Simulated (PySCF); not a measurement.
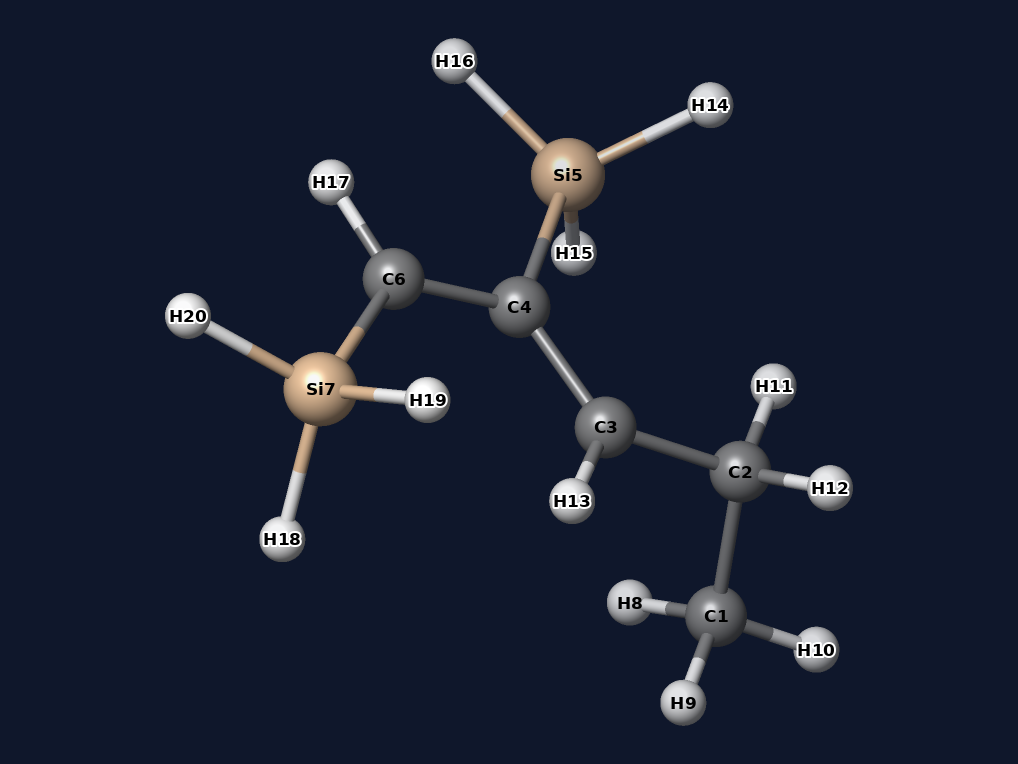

The species is neutral and a spin doublet. The geometry was computed by an optimisation with GFN2-xTB. No frequency run is at hand to confirm it as a minimum. Level of theory: UKS B3LYP, pcH-1 on C H Si, non-relativistic (PySCF 2.14.0). Fermi-contact and spin-dipolar terms alone, no spin-orbit part.

### Which nucleus has the largest dipolar (anisotropic) hyperfine coupling?

13C at C6: principal values −49.5, −47.9, 97.3 MHz.

List the isotropic and dipolar parts for the nuclei with the largest dipolar parts, one of each equivalent set.

| atom | isotope | a_iso (MHz) | dipolar part (MHz) |
| --- | --- | --- | --- |
| C6 | 13C | 53.9 | −49.5, −47.9, 97.3 |
| C3 | 13C | 52.9 | −48.4, −47.1, 95.5 |
| C4 | 13C | −43.5 | −25.3, 10.2, 15.2 |
| H17 | 1H | −39.2 | −24.4, 0.0, 24.4 |
| H13 | 1H | −36.5 | −19.1, −2.3, 21.4 |
| C1 | 13C | 45.4 | −3.1, −3.0, 6.0 |
| H12 | 1H | 55.5 | −3.4, −2.5, 5.9 |
| H11 | 1H | 2.2 | −3.0, −2.4, 5.4 |

The geometry is semi-empirical. Around Si such bond lengths and angles can be off by a tenth of an ångström or more and by several degrees, and values that hang on the shape move with them.

Time and hardware: the PySCF run behind this (20 atoms in its input) took 1.8 min on one thread of Arm Neoverse V2, with a peak memory of 1.1 GiB. The host was shared with other jobs.
